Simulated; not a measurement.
linear Ga chain: transmission against energy.

Level of theory: DFT PBE, plane waves, PAW; transmission of a junction in a chain. Settings: stretch of the bond 1.8 Å, cutoff 420 eV, 1×1×4 k-mesh, Fermi-Dirac occupations, smearing width 0.05 eV. The program's warnings: xc potential rough in thin density. The program calls the step of the lead's Hamiltonian too large. The largest term of its error estimate for the conductance is 12 %.

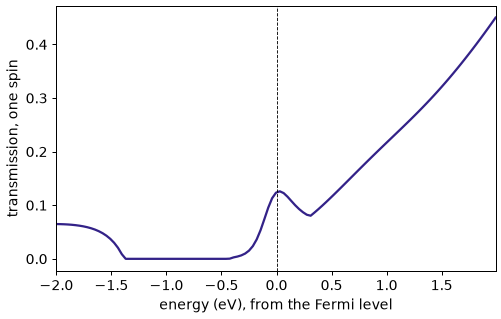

Transmission, one spin against energy.

Describe the result.

The transmission at the Fermi level comes to 0.124. Each channel passes at most one electron wave, so a value between whole numbers means that at least one channel is partly reflected.

Table of transmission, one spin by energy, zero at the Fermi level:

```csv
energy (eV),"transmission, one spin"
-2.000,0.0649
-1.790,0.0619
-1.615,0.0516
-1.405,0.00860
-1.195,0
-0.985,0
-0.810,0
-0.600,0
-0.390,0.00272
-0.215,0.0237
-0.005,0.123
0.030,0.126
0.205,0.0929
0.415,0.0991
0.590,0.134
0.800,0.177
1.010,0.219
1.185,0.253
1.395,0.297
1.605,0.346
1.815,0.401
```

Cost of the run (SCF, transmission and DOS, PBE, Ga, 13 atoms, k-mesh 1×1×4, cutoff 420 eV): 24 s of wall time on 4 threads of Intel Xeon 6975P-C (Granite Rapids), shared host.

[Logs are printed without paths, hosts, clocks, repeated set-up lines and the standing remarks that a program may print on its own settings, such as how far it seeks lower states.]

[Hosts, paths, dates, database ids (printed as entryN), source tags and the programs' standing remarks are cut or masked in the printed files.]
